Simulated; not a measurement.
**What do other settings change for Ge(100) slab, H on both faces (72 atoms)?**

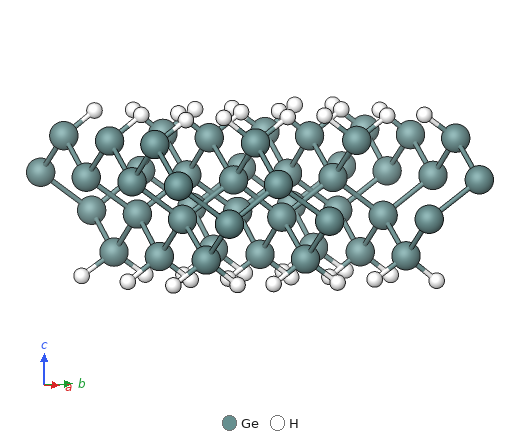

The cell (germanium teal, hydrogen white). Some periodic images of atoms are drawn too.

The cell holds 72 atoms: 36 Ge and 36 H. Cell: a = 12.002 Å, b = 12.002 Å, c = 18.010 Å, α = 90.0°, β = 90.0°, γ = 90.0°. It derives from Ge (diamond-structure). Diamond-structure Ge (a = 5.658 Å), (100) slab of 4 atomic planes, 3 x 3 surface cells, H on the broken bonds of both faces, 12 Å of vacuum; displaced by a Gaussian of 0.02 Å. Regions: slab, 36 atoms (36 Ge); hydrogen, 36 atoms (36 H). Vacuum lies along c.

Geometry: as built.

Reference run: Kohn-Sham DFT, PBE, PAW (set soft_2), plane waves, cutoff 420 eV, Γ point, fixed occupations.

| Quantity | Value |
| --- | --- |
| r.m.s. force component | 0.3544 eV/Å |
| gap (highest filled to lowest empty level) | 1.691 eV |
| SCF cycles | 9 |
| time | 22 s on 4 threads of Intel Xeon Platinum 8488C (Sapphire Rapids), shared host |

**Question.** The same geometry is run again with each of these changes. How far do the results move, and how long does each run take?
- functional HSE06
- functional r2SCAN (500 eV)
- functional LDA
- functional PBEsol

Each row is set against the plane-wave reference (Kohn-Sham DFT, PBE, PAW (set soft_2), plane waves; r.m.s. force component 0.354 eV/Å). Times are for 4 threads of Intel Xeon Platinum 8488C (Sapphire Rapids), shared host. The reference's time includes grids, which some other runs skip.

| run | Δ force, r.m.s. (meV/Å) | share of r.m.s. force (%) | Δ gap (eV) | cycles | time | host memory (GiB) |
| --- | --- | --- | --- | --- | --- | --- |
| reference | - | - | - | 9 | 22 s | 2.7 |
| functional HSE06 | 106 | 29.9 | 0.920 | 19 | 4.4 min | 6.3 |
| functional r2SCAN (500 eV) | 114 | 32.2 | 0.416 | 10 | 53 s | 6.3 |
| functional LDA | 96.8 | 27.3 | -0.156 | 9 | 18 s | 2.5 |
| functional PBEsol | 63.8 | 18.0 | -0.0272 | 9 | 17 s | 2.7 |

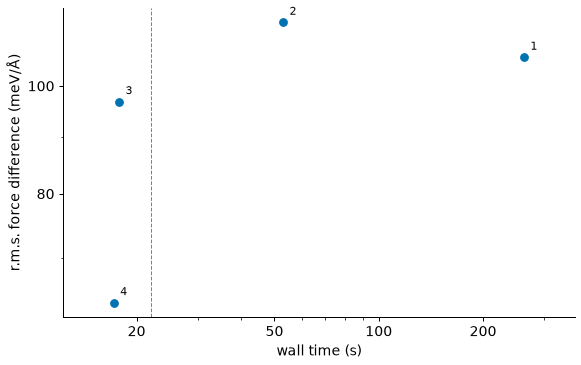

Force difference from the reference against wall time; the dashed line marks the reference's time. Points: 1 functional HSE06; 2 functional r2SCAN (500 eV); 3 functional LDA; 4 functional PBEsol.

Among the changes of functional, dispersion, potentials or spin set against this reference, functional r2SCAN (500 eV) moves the forces most, by 114 meV/Å r.m.s. (32 %). The gap changes by +0.92 eV with HSE06. 

[Hosts, paths, dates, database ids (printed as entryN), source tags and the programs' standing remarks are cut or masked in the printed files.]
